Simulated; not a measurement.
**C$_{3}$H$_{5}$NO: density, localisation and related maps**

```
atom    x (Å)    y (Å)    z (Å)
   C  -1.1357  -0.5137   0.3930
   C   0.1215   0.0997  -0.1349
   N   1.3351  -0.0254   0.6131
   C   0.1552   0.7577  -1.2740
   O   0.2219   1.3447  -2.2760
   H  -1.3866  -0.0932   1.3717
   H  -1.0129  -1.5940   0.5170
   H  -1.9802  -0.3418  -0.2778
   H   2.0587  -0.5412   0.1326
   H   1.7061   0.8562   0.9384
```

Geometry: PBE0-D4/def2-TZVP.

Method: RKS PBE0-D4/def2-TZVPP.

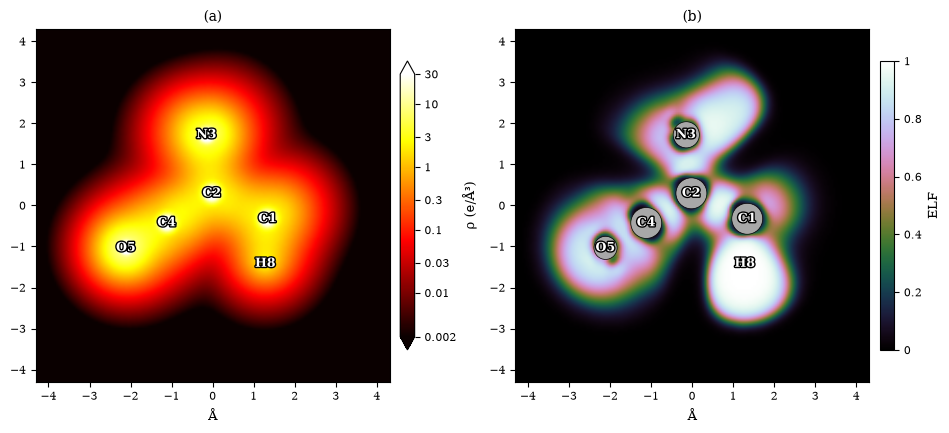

Figure 1. (a) total electron density; (b) ELF on the plane of atoms C1, C2 and N3. Grey discs cover the atomic cores in the ELF map.

**What do the fields say about this system?**

Atoms in the plane: C, N, O and H.
C–O (1.16 Å): ρ is about 3.7 e/Å³ halfway; the ELF peaks at about 0.85 between the atoms (a multiple bond).
C–C (1.32 Å): ρ at the midpoint is about 2.4 e/Å³; the ELF peaks at about 0.90 between the atoms (a multiple bond).
C–N (1.43 Å): ρ is about 2 e/Å³ halfway; the ELF peaks at about 0.90 between the atoms; a shared electron pair.
C–C (1.50 Å): ρ is about 1.7 e/Å³ halfway; the ELF peaks at about 0.95 between the atoms; localised, covalent bonding.
C–H (1.09 Å): ρ is about 2 e/Å³ halfway; the ELF climbs to about 1 towards the hydrogen, as it does in any bond to H (a covalent bond by its length).
The ELF also peaks beside O5 and N3, away from the bonds: lone-pair regions.

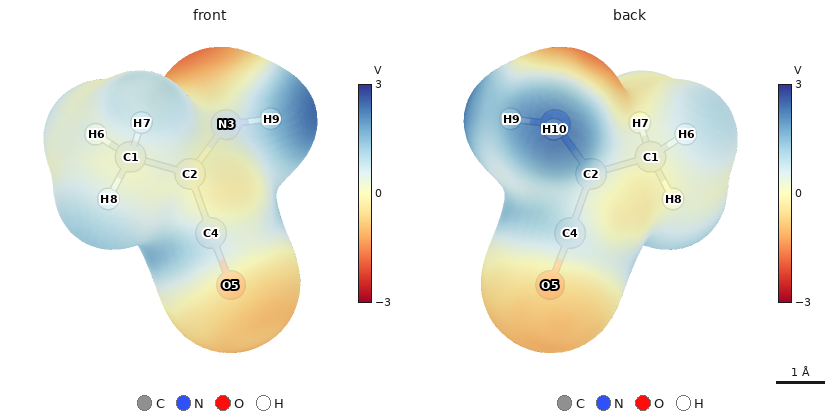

Figure 2. The molecular electrostatic potential painted on the density surface at 0.004 e/bohr³, seen from the front and from behind; red is negative and blue positive.

**Which sites attract a positive test charge, and which a negative one?**

A positive charge is drawn to the negative regions and a negative charge to the positive ones. The most negative region (about −1.6 V) lies over N3, the most positive (about +2.4 V) over H9 and H10. N3 is a likely acceptor of a hydrogen bond.

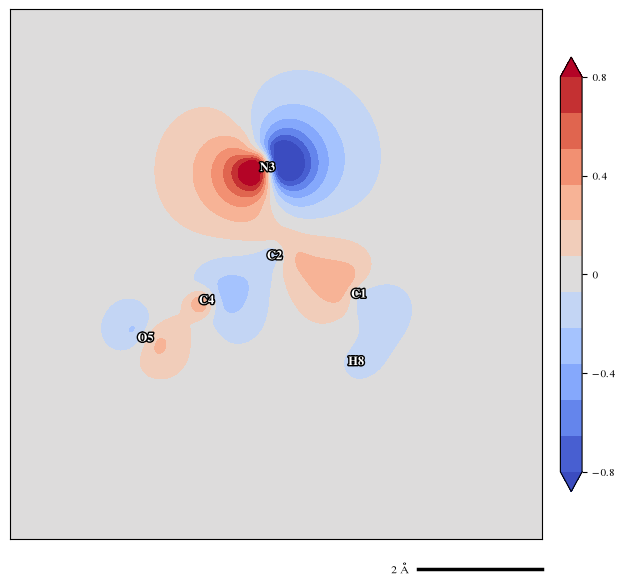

Figure 3. The HOMO−1 on the plane of atoms C2, C1 and H8 (values in Å⁻³ᐟ²; the overall sign is arbitrary).

**What is the character of this orbital?**

It lies mainly on N3 (about 70 %) and C2 (about 10 %); largely a lone pair of N3. Its energy is −7.68 eV.

Cost: the PBE0-D4/def2-TZVPP single point behind this (10 atoms in its input) took 3.8 s of wall time on 2 threads of Arm Neoverse V1. The command was `dft run in.yaml --threads 2 --pin off --events-out ev --progress --plain --max-ram 4352MiB`. The host was shared, and the program was a development build.
